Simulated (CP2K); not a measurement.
# GFN1-xTB run of B2H4Cl2 (diborane 1,2-di Cl)

What is the energy difference between two shapes of B2H4Cl2 (diborane 1,2-di Cl) at GFN1-xTB? 

Program for the calculation: CP2K 2026.2.

1 further run of the same task is left out (set aside as unsound or not needed).

### Step 1. The system as given

The species is B2H4Cl2 (8 atoms), meant as a singlet with charge 0. The shape is that of a GFN2-xTB optimisation.

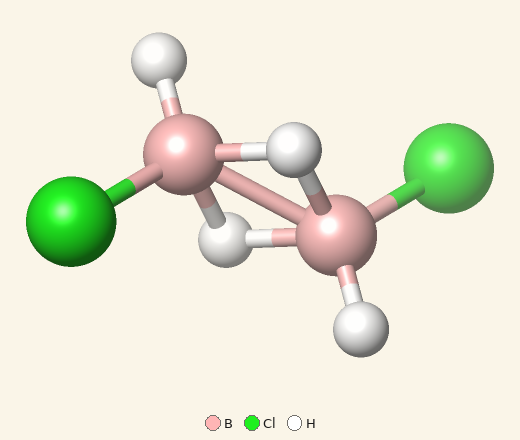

Viewed from a chosen angle; boron pink, chlorine green, hydrogen white.

### Step 2. Energy and gradient at GFN1-xTB

molecule.pdb reads:

```
HETATM    1 B    MOL A   1      -0.033  -0.501  -0.792  1.00  0.00           B
HETATM    2 Cl   MOL A   1      -0.297   0.297  -2.329  1.00  0.00          CL
HETATM    3 H    MOL A   1       0.133  -1.660  -0.798  1.00  0.00           H
HETATM    4 H    MOL A   1      -0.949  -0.130   0.098  1.00  0.00           H
HETATM    5 B    MOL A   1       0.033   0.501   0.791  1.00  0.00           B
HETATM    6 Cl   MOL A   1       0.295  -0.297   2.330  1.00  0.00          CL
HETATM    7 H    MOL A   1      -0.133   1.660   0.798  1.00  0.00           H
HETATM    8 H    MOL A   1       0.951   0.130  -0.096  1.00  0.00           H
END
```

qs.inp reads:

```
&GLOBAL
 PROJECT_NAME qs
 RUN_TYPE ENERGY_FORCE
 PRINT_LEVEL MEDIUM
&END GLOBAL
&FORCE_EVAL
 METHOD QS
 &DFT
  CHARGE 0
  MULTIPLICITY 1
  &QS
   METHOD XTB
   EPS_DEFAULT 1.0E-10
   &XTB
    GFN_TYPE 1
    CHECK_ATOMIC_CHARGES F
   &END XTB
  &END QS
  &POISSON
   PERIODIC NONE
   POISSON_SOLVER ANALYTIC
  &END POISSON
  # self-consistent field
  &SCF
   SCF_GUESS ATOMIC
   EPS_SCF 1.0E-06
   MAX_SCF 150
   ADDED_MOS 2
   &DIAGONALIZATION
    ALGORITHM STANDARD
   &END DIAGONALIZATION
   &MIXING
    METHOD DIRECT_P_MIXING
    ALPHA 0.4
   &END MIXING
  &END SCF
  # extra output
  &PRINT
   &MOMENTS
    PERIODIC F
    REFERENCE COM
    MAX_MOMENT 1
   &END MOMENTS
   &MO ON
    ENERGIES T
    OCCUPATION_NUMBERS T
    NDIGITS 6
    &EACH
     QS_SCF 0
    &END EACH
    ADD_LAST NUMERIC
   &END MO
   &HIRSHFELD OFF
   &END HIRSHFELD
  &END PRINT
 &END DFT
 # atoms, cell and kinds
 &SUBSYS
  &CELL
   ABC [angstrom] 13.9 15.3 16.7
   PERIODIC NONE
  &END CELL
  &TOPOLOGY
   COORD_FILE_NAME molecule.pdb
   COORD_FILE_FORMAT PDB
   CONN_FILE_FORMAT OFF
   &CENTER_COORDINATES
   &END CENTER_COORDINATES
  &END TOPOLOGY
 &END SUBSYS
 &PRINT
  &FORCES ON
  &END FORCES
 &END PRINT
&END FORCE_EVAL
```

Command:

```console
$ OMP_NUM_THREADS=1 cp2k.psmp -i qs.inp -o qs.out
```

Standard output:

```text
CP2K| version string:                                       CP2K version 2026.2
[...]
 GLOBAL| Method name                                                        CP2K
[...]
 GLOBAL| Run type                                                   ENERGY_FORCE
[...]
                             - Atoms:                                          8
[...]
                             - Spherical basis functions:                     34
[...]
 Number of electrons:                                                         24
[...]
     1 P_Mix/Diag. 0.40E+00    0.0     0.17731697       -13.4292974931 -1.34E+01
[...]
    10 DIIS/Diag.  0.62E-06    0.0     0.00000060       -13.4467707001 -1.29E-11
  *** SCF run converged in    10 steps ***
[...]
 TB_DIPOLE| Moment [Debye]         -0.00092763      -0.00022239      -0.01948425
 TB_DIPOLE| Derivative [a.u.]       0.00000000       0.00000000       0.00000000
[...]
 ENERGY| Total FORCE_EVAL ( QS ) energy [hartree]            -13.446770700076286
 FORCES| Atomic forces [hartree/bohr]
 FORCES|   Atom     x               y               z               |f|
 FORCES|      1  1.39174699E-03  2.19559757E-03  4.64677072E-03   5.32447992E-03
 FORCES|      2 -1.82418748E-03  6.42241841E-03 -9.80141475E-03   1.18592938E-02
 FORCES|      3  1.11810934E-03 -3.60696662E-03  5.04696276E-03   6.30334910E-03
 FORCES|      4  1.22920510E-04  6.11676934E-04  9.50732186E-04   1.13716745E-03
 FORCES|      5 -1.10908118E-03 -2.31318134E-03 -4.05728369E-03   4.80025207E-03
 FORCES|      6  1.80413537E-03 -6.23676703E-03  9.46445847E-03   1.14772881E-02
 FORCES|      7 -1.10146619E-03  3.60772218E-03 -5.08414855E-03   6.33067560E-03
 FORCES|      8 -4.02177370E-04 -6.80500090E-04 -1.16607715E-03   1.40874516E-03
 FORCES| Sum     9.64397832E-17  3.07479736E-16 -4.33680869E-18
 FORCES| Total atomic force                                       3.22278184E-16
[...]
```

It took 0.9 s on 1 thread of Intel Xeon 6975P-C (Granite Rapids), shared host; peak memory 0.19 GiB.

### Step 3. The distorted shape at the same level

molecule.pdb: that of step 2 with these lines changed.

```diff
@@ -1,2 +1,2 @@
-HETATM    1 B    MOL A   1      -0.033  -0.501  -0.792  1.00  0.00           B
+HETATM    1 B    MOL A   1      -0.046  -0.702  -1.108  1.00  0.00           B
 HETATM    2 Cl   MOL A   1      -0.297   0.297  -2.329  1.00  0.00          CL
```

run.inp reads:

```
&GLOBAL
 PROJECT run
 RUN_TYPE ENERGY_FORCE
 PRINT_LEVEL MEDIUM
&END GLOBAL

&FORCE_EVAL
 METHOD QUICKSTEP
 &DFT
  CHARGE 0
  MULTIPLICITY 1
  &QS
   METHOD XTB
   EPS_DEFAULT 1.0E-10
   &XTB
    GFN_TYPE 1
    CHECK_ATOMIC_CHARGES F
   &END XTB
  &END QS
  &POISSON
   PERIODIC NONE
   POISSON_SOLVER ANALYTIC
  &END POISSON
  &SCF
   SCF_GUESS ATOMIC
   EPS_SCF 1.0E-06
   MAX_SCF 150
   ADDED_MOS 2
   &DIAGONALIZATION
    ALGORITHM STANDARD
   &END DIAGONALIZATION
   &MIXING
    METHOD DIRECT_P_MIXING
    ALPHA 0.4
   &END MIXING
  &END SCF
  &PRINT
   &MOMENTS
    PERIODIC F
    REFERENCE COM
    MAX_MOMENT 1
   &END MOMENTS
   &MO ON
    ENERGIES T
    OCCUPATION_NUMBERS T
    NDIGITS 6
    &EACH
     QS_SCF 0
    &END EACH
    ADD_LAST NUMERIC
   &END MO
   &HIRSHFELD OFF
   &END HIRSHFELD
  &END PRINT
 &END DFT
 &SUBSYS
  &CELL
   ABC [angstrom] 13.9 15.3 16.7
   PERIODIC NONE
  &END CELL
  &TOPOLOGY
   COORD_FILE_NAME molecule.pdb
   COORD_FILE_FORMAT PDB
   CONN_FILE_FORMAT OFF
   &CENTER_COORDINATES
   &END CENTER_COORDINATES
  &END TOPOLOGY
 &END SUBSYS
 &PRINT
  &FORCES ON
  &END FORCES
 &END PRINT
&END FORCE_EVAL
```

Command:

```console
$ OMP_NUM_THREADS=1 cp2k.psmp -i run.inp -o run.out
```

Standard output:

```text
CP2K| version string:                                       CP2K version 2026.2
[...]
 GLOBAL| Method name                                                        CP2K
[...]
 GLOBAL| Run type                                                   ENERGY_FORCE
[...]
                             - Atoms:                                          8
[...]
                             - Spherical basis functions:                     34
[...]
 Number of electrons:                                                         24
[...]
     1 P_Mix/Diag. 0.40E+00    0.0     0.47498871       -13.3733951148 -1.34E+01
[...]
    12 DIIS/Diag.  0.18E-06    0.0     0.00000025       -13.3992568533 -3.52E-12
  *** SCF run converged in    12 steps ***
[...]
 TB_DIPOLE| Moment [Debye]         -0.30954057      -0.63212960      -3.40657469
 TB_DIPOLE| Derivative [a.u.]       0.00000000       0.00000000       0.00000000
[...]
 ENERGY| Total FORCE_EVAL ( QS ) energy [hartree]            -13.399256853319669
 FORCES| Atomic forces [hartree/bohr]
 FORCES|   Atom     x               y               z               |f|
 FORCES|      1 -6.88570234E-03  7.92806031E-02  7.16842703E-02   1.07104909E-01
 FORCES|      2 -1.34042473E-02  4.34514150E-02 -7.78267052E-02   9.01370920E-02
 FORCES|      3  1.78164387E-02 -1.01696426E-01  2.20193185E-02   1.05567225E-01
 FORCES|      4  7.12729617E-03  1.69002609E-04  1.17262848E-03   7.22509309E-03
 FORCES|      5 -1.69642943E-03 -1.55270858E-02 -3.21032871E-02   3.57013908E-02
 FORCES|      6  2.81235526E-03 -9.79274751E-03  1.66377556E-02   1.95095402E-02
 FORCES|      7 -1.48239759E-03  4.26826413E-03 -5.34426589E-03   6.99833975E-03
 FORCES|      8 -4.28731343E-03 -1.53025106E-04  3.76028529E-03   5.70475404E-03
 FORCES| Sum     4.07660017E-17 -7.66530936E-17  2.59341160E-16
 FORCES| Total atomic force                                       2.73487478E-16
[...]
```

Run time: 0.94 s. Hardware: 1 thread of Intel Xeon 6975P-C (Granite Rapids), shared host; peak memory 0.19 GiB.

### Step 4. Results

Level: GFN1-xTB.

| quantity | value |
| --- | --- |
| first shape: total energy | -13.44677 Eh |
| first shape: dipole moment (from atomic charges alone) | 0.02 D |
| first shape: HOMO energy | -12.38 eV |
| first shape: LUMO energy | -6.82 eV |
| first shape: HOMO–LUMO gap | 5.55 eV |
| first shape: dispersion energy | -7.10 kJ/mol |
| first shape: largest force on an atom | 0.610 eV/Å |
| distorted shape: total energy | -13.39926 Eh |
| distorted shape: dipole moment (from atomic charges alone) | 3.48 D |
| distorted shape: HOMO energy | -11.67 eV |
| distorted shape: LUMO energy | -7.33 eV |
| distorted shape: HOMO–LUMO gap | 4.34 eV |
| distorted shape: dispersion energy | -7.48 kJ/mol |
| distorted shape: largest force on an atom | 5.508 eV/Å |
| energy change with the atoms displaced | 1.293 eV |

**Reading.** With the atoms displaced the energy rises by 1.29 eV (125 kJ/mol). The first shape isn't relaxed at this level, so the change isn't measured from a minimum. The largest force (first shape) is 0.61 eV/Å: the shape isn't a stationary point for this species at this level. The dipole (distorted shape) comes from point charges on the atoms alone, without atomic dipoles, so it is partial.
